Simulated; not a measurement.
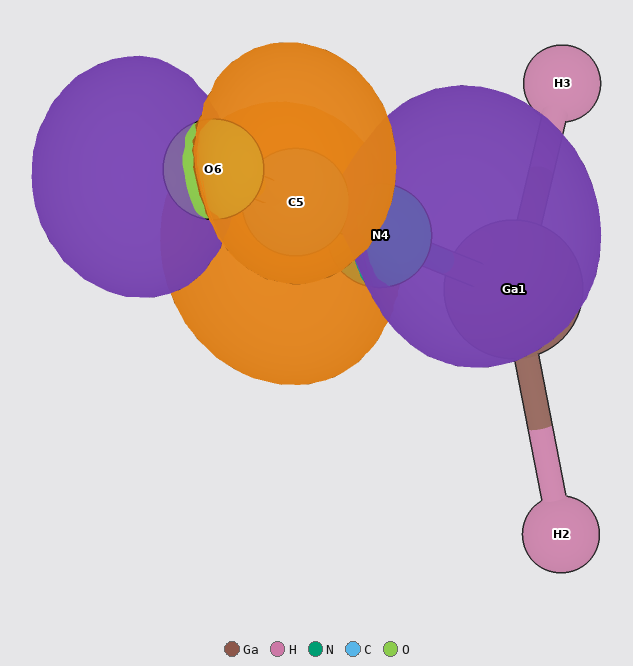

The picture shows: CH2GaNO. The HOMO−1 at ±0.15 Å⁻³ᐟ² (orange and purple are the two phases), seen at an oblique angle.

Geometry: B3LYP-D4/def2-SVP.

Method: RKS PBE0-D4/def2-TZVP.

The calculation's input:

```
crystal:
  periodic: [false, false, false]
  atoms:
    - {symbol: Ga, position_ang: [0.644756, 1.120230, 0.001982]}
    - {symbol: H, position_ang: [2.197297, 0.985745, 0.046731]}
    - {symbol: H, position_ang: [-0.238871, 2.403935, -0.035129]}
    - {symbol: N, position_ang: [-0.279021, -0.466403, -0.017383]}
    - {symbol: C, position_ang: [-0.871564, -1.511308, -0.004021]}
    - {symbol: O, position_ang: [-1.452596, -2.532209, 0.007810]}
basis:
  gaussian: {orbitals: def2-TZVP, initial_orbitals: start.molden}
hamiltonian: {xc: pbe0, dispersion: d4}
scf: {omitted_lower_state_checks: [starts]}
output: {orbitals: {seedname: orbitals}}
```

Command:

```sh
dft run in.yaml --threads 4 --pin off --events-out ev --progress --plain --max-ram 3916MiB
```

**Where does this orbital lie, and at what energy?**

By Hirshfeld shares it lies mainly on N4 (about 45 %), O6 (about 35 %), C5 (about 10 %) and Ga1 (about 10 %); it changes sign across the molecular plane (π type); π-antibonding (a node) across C5–O6. Its energy is −8.59 eV.

Timing: the PBE0-D4/def2-TZVP single point behind this (6 atoms in its input) needed 1 s on 4 threads of AMD EPYC 7B13. The host was shared, and the program was a development build.
